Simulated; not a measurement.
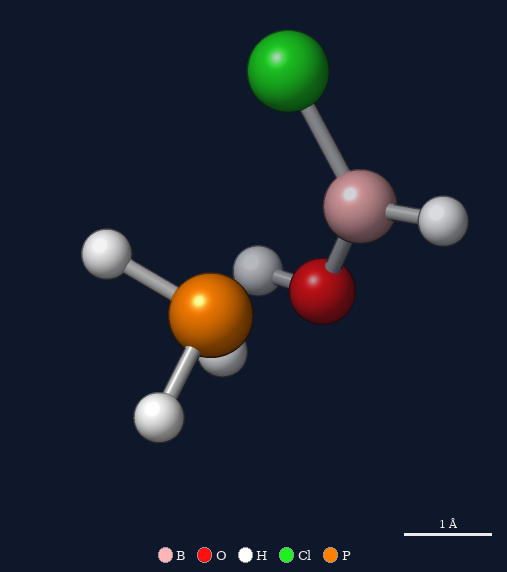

This is the input geometry for a relaxation of BPH₅OCl. The picture is a ball-and-stick view, seen from a free direction.

The run was meant to prepare an end point of a later path (reaction) calculation, from a guessed geometry; whether the relaxed structure still is that end point isn't judged here.

All numbers below come from RHF/def2-SVP.

Input
```yaml
crystal:
  periodic: [false, false, false]
  atoms:
    - { symbol: B, position_ang: [0.005349, -0.401025, 0.042023] }
    - { symbol: O, position_ang: [-0.057272, -0.761715, 1.357672] }
    - { symbol: H, position_ang: [-0.922083, -0.996559, 1.662534] }
    - { symbol: H, position_ang: [1.048607, -0.141577, -0.457507] }
    - { symbol: Cl, position_ang: [-1.477245, -0.382053, -0.942689] }
    - { symbol: P, position_ang: [-0.249885, 2.583407, 0.930812] }
    - { symbol: H, position_ang: [-1.653527, 2.733377, 0.899139] }
    - { symbol: H, position_ang: [-0.029765, 3.499745, 1.984796] }
    - { symbol: H, position_ang: [-0.24188, 1.422599, 1.74182] }
basis:
  gaussian: { orbitals: def2-SVP }
hamiltonian:
  xc: hf
relax:
  f_tol: 0.03
  max_steps: 50
output:
  orbitals: {}
```

Run as
```bash
dft run input.yaml --threads 2 --pin off --max-ram 3072MiB --backend cpu --events-out ev --progress --plain --runs-dir out
```

Question: Predict the outcome.

Answer: H9 moves most after the best rigid fit: 2.09 Å. By element the largest moves are H 2.09 Å, O 1.06 Å, P 0.65 Å, Cl 0.53 Å, B 0.47 Å. Among the contacts that change: B1–O2 1.366 → 1.330 Å, B1–Cl5 1.780 → 1.788 Å. Over 37 accepted moves (45 points after the start) the energy falls by 31.1 kJ/mol. The largest force component goes from 1.4 to 0.026 eV/Å. The line search rejected the trial steps at points 10, 13, 21, 23, 29, 36, 42, 44 of the run, counted from 0. The forces were under the threshold at step 9 (counted from 0), but the run went on from there.

History of the run:

```tsv
step	E − E(0), kJ/mol	largest force component, eV/Å	note
0	0.00	1.4183	
1	-15.36	0.7893	
2	-23.88	0.4569	
3	-25.87	0.3876	
4	-27.06	0.3142	
5	-27.58	0.2899	
6	-28.28	0.1420	
7	-28.40	0.0764	
8	-28.46	0.0491	
9	-28.51	0.0283	
10	-28.43	0.2218	rejected
12	-28.64	0.1149	
14	-28.79	0.0422	
16	-29.03	0.1188	
17	-29.12	0.1059	
19	-29.36	0.2571	
21	-29.05	0.7137	rejected
23	-29.57	0.3099	rejected
25	-30.00	0.0414	
27	-30.20	0.1526	
28	-30.32	0.1126	
30	-30.45	0.1151	
32	-30.66	0.1354	
34	-30.84	0.1033	
36	-30.80	0.1437	rejected
38	-30.97	0.0912	
39	-31.00	0.0480	
41	-31.03	0.0409	
43	-31.05	0.0443	
45	-31.08	0.0263
```

The structure at the end:

```xyz
9

B     0.0488   -0.8529   -0.0648
O     0.3556   -1.6518    0.9531
H    -0.3787   -1.9903    1.4440
H     0.9047   -0.3745   -0.7378
Cl   -1.6602   -0.5143   -0.4664
P    -0.4304    2.7648    1.5311
H    -0.7694    3.3900    0.3108
H     0.0744    3.9288    2.1523
H    -1.7224    2.8564    2.0963
```

The end point in the same view:

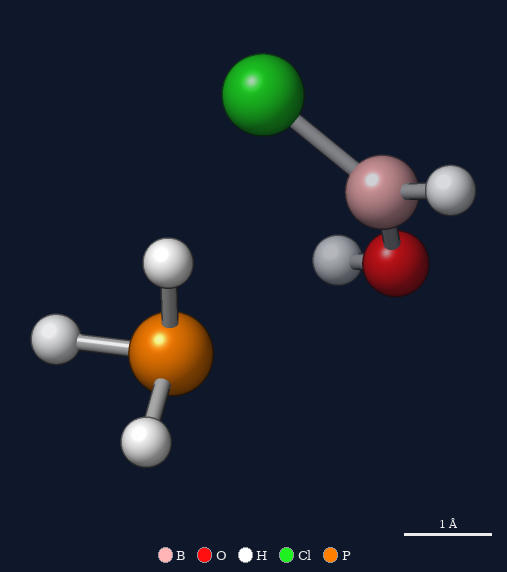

Limits of the set-up: the start holds two separate molecules, 2.2 Å apart at their closest, whose relative position is a soft coordinate and is computed without a dispersion correction; Hartree-Fock leaves out electron correlation.

Time and hardware: the run behind this (9 atoms in its input) took 50 s on 2 threads of Arm Neoverse V1, with a peak memory of 0.16 GiB. The host was shared with other jobs. The program was a development build.
